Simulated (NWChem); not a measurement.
## CH$_{3}$N$_{2}$OSi: energy and gradient calculation

- system: CH$_{3}$N$_{2}$OSi, multiplicity 2, SMILES N#C[SiH](N)[O]
- method: BLYP/cc-pVDZ, UKS (NWChem 7.3.0)

The geometry comes from this level: GFN2-xTB.

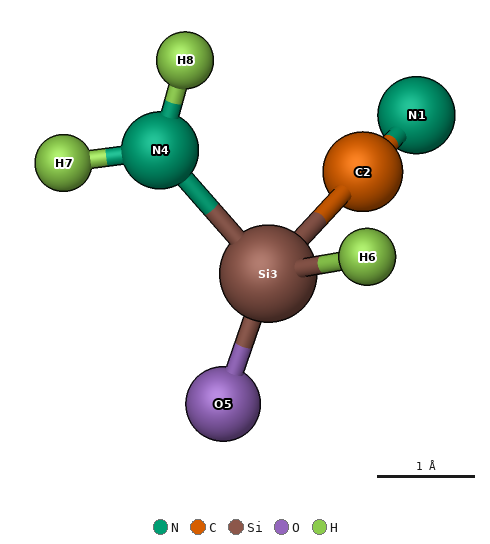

Figure 1. The structure as given in the input (ball-and-stick view, seen at a tilt; atoms are numbered from 1 in the order of the input).

**Input file**
```python
from ase import Atoms
from ase.calculators.nwchem import NWChem

atoms = Atoms('NCSiNOHHH', positions=[
    [-2.429990, -0.943550, 0.623320],
    [-1.514410, -0.310140, 0.392640],
    [-0.005500, 0.791340, -0.086810],
    [1.090150, -0.545400, -0.290070],
    [-0.293490, 1.775450, -1.204140],
    [0.280320, 1.177190, 1.311580],
    [1.611000, -0.682010, -1.138890],
    [1.261910, -1.262890, 0.392370],
])

calc = NWChem(
    label='work',
    theory='dft',
    memory='2200 mb',
    basis='cc-pVDZ',
    basispar='spherical bse',
    dft={'xc': 'becke88 lyp', 'mult': '2', 'grid': 'xfine', 'convergence': 'energy 1e-08', 'iterations': '100', 'mulliken': None},
)
atoms.calc = calc

forces = atoms.get_forces()
print("Total energy (eV):", round(atoms.get_potential_energy(), 6))
print("forces (eV/A):")
for s, f in zip(atoms.symbols, forces):
    print(f"{s:2s} {f[0]:10.5f} {f[1]:10.5f} {f[2]:10.5f}")
```

**File work.nwi**
```
title "work"

permanent_dir work

scratch_dir work

start work

geometry units angstrom nocenter noautosym noautoz
  N  -2.4299900000000001e+00 -9.4355000000000000e-01 6.2331999999999999e-01
  C  -1.5144100000000000e+00 -3.1014000000000003e-01 3.9263999999999999e-01
  Si -5.4999999999999997e-03 7.9134000000000004e-01 -8.6809999999999998e-02
  N  1.0901500000000000e+00 -5.4540000000000000e-01 -2.9006999999999999e-01
  O  -2.9348999999999997e-01 1.7754500000000000e+00 -1.2041400000000000e+00
  H  2.8032000000000001e-01 1.1771900000000000e+00 1.3115800000000000e+00
  H  1.6110000000000000e+00 -6.8201000000000001e-01 -1.1388900000000000e+00
  H  1.2619100000000001e+00 -1.2628900000000001e+00 3.9237000000000000e-01
end

memory 2200 mb

basis spherical bse noprint
   * library cc-pVDZ
end

dft
  xc becke88 lyp
  mult 2
  grid xfine
  convergence energy 1e-08
  iterations 100
  mulliken
end

task dft gradient
```

Hardware: 1 thread of Intel Xeon (Granite Rapids), 16 GiB of memory available, shared host.

Command:
```bash
export ASE_NWCHEM_COMMAND="nwchem PREFIX.nwi > PREFIX.nwo"
python run.py
```

**Output**
```
Total energy (eV): -13987.325301
forces (eV/A):
N    -4.06718   -2.86621    1.12892
C     3.80796    2.95739   -1.31954
Si   -0.44979   -3.29055    3.24926
N     0.35795    0.04371   -0.31393
O    -0.73030    3.28042   -3.30006
H     0.37667    0.67332    0.62550
H     0.56662   -0.21690   -0.77735
H     0.13807   -0.58122    0.70721
```

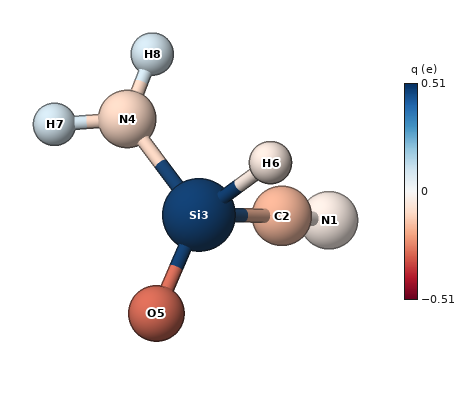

Figure 2. Mulliken charges, as the colour of each atom (ball-and-stick view, seen at a tilt; atoms are numbered from 1 in the order of the input). By element: N −0.11 to −0.05, C −0.19, Si +0.49, O −0.29 and H −0.05 to +0.10 e.

**Summary**

- outcome: converged
- total energy: −514.024728 hartree
- basis functions: 89
- largest force: 5.102 eV/Å
- ⟨S²⟩: 0.753
- dipole moment: 5.01 D
- wall time: 6.9 min
- peak memory: 0.14 GiB
